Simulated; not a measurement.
Input file:

```
crystal:
  periodic: [false, false, false]
  atoms:
    - symbol: C
      position_ang: [-0.388230, 0.854591, 0.061383]
    - symbol: Cl
      position_ang: [0.771507, -1.649457, -0.713751]
    - symbol: Si
      position_ang: [-1.284933, -0.454308, -1.017631]
    - symbol: Si
      position_ang: [-0.052817, -0.593375, 1.274905]
    - symbol: H
      position_ang: [0.510843, 1.302156, -0.394405]
    - symbol: H
      position_ang: [-1.060449, 1.629122, 0.469199]
basis:
  gaussian: {orbitals: def2-TZVPD}
magnetization: {spin_polarized: true, initial_magnetization: 1}
hamiltonian: {xc: {name: PBE0}}
output: {forces: true, orbitals: {seedname: orbitals}}
```

Command:

```sh
dft run input.yaml --threads 1 --pin off --max-ram 2610MiB --events-out events.jsonl --progress --plain --runs-dir runs
```

Geometry: B3LYP-D3(BJ)/def2-SVP.

These are results of an electronic-structure code, isolated molecule in a Gaussian basis; Kohn-Sham density functional theory, functional PBE0, not measurements.

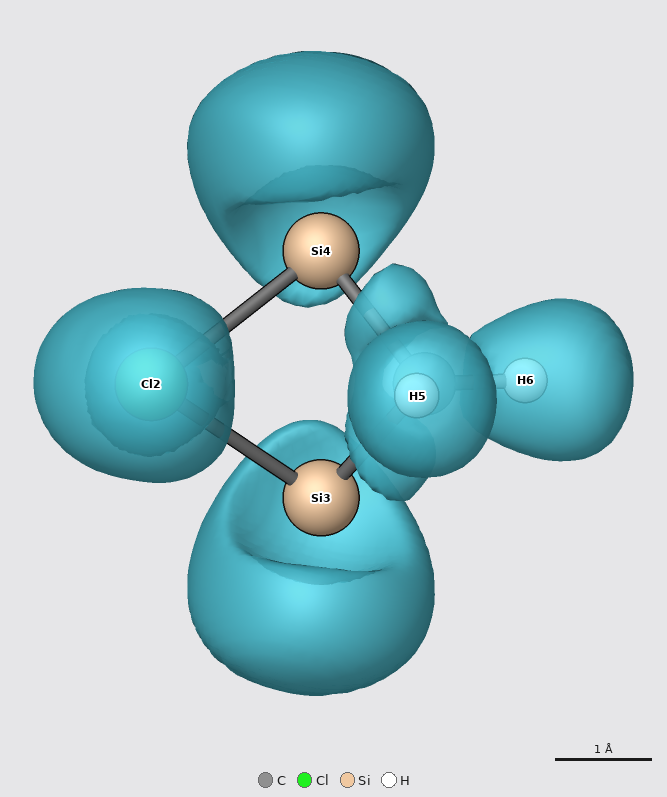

CH$_{2}$ClSi$_{2}$ (doublet). Isosurface of the electron localisation function at 0.8 (cyan), seen across its widest extent. Only the valence region is drawn (cores and ρ < 0.01 e/Å³ removed).

Where are the electrons localised?

Answer. At this value the surface marks out two regions around hydrogen nuclei, one region on C in which the atom's valence shell and bonds are merged, two lobes on Si, pointing away from the bonds (non-bonding electrons) and one region wrapped around Cl (its lone pairs, merged into a ring or cap). Along the contacts the grid gives the following. C–Si (1.92 Å): the ELF peaks at about 0.90 between the atoms, as expected for localised, covalent bonding. Si–Cl (2.40 Å): the ELF peaks at about 0.85 in the valence shell of Cl, 0.8 Å from its nucleus, and is about 0.65 at the midpoint.

Timing: the run behind this (6 atoms in its input) needed 20 s of wall time on one thread of Arm Neoverse V1. The host was shared, so the time is rough. The program was a development build.
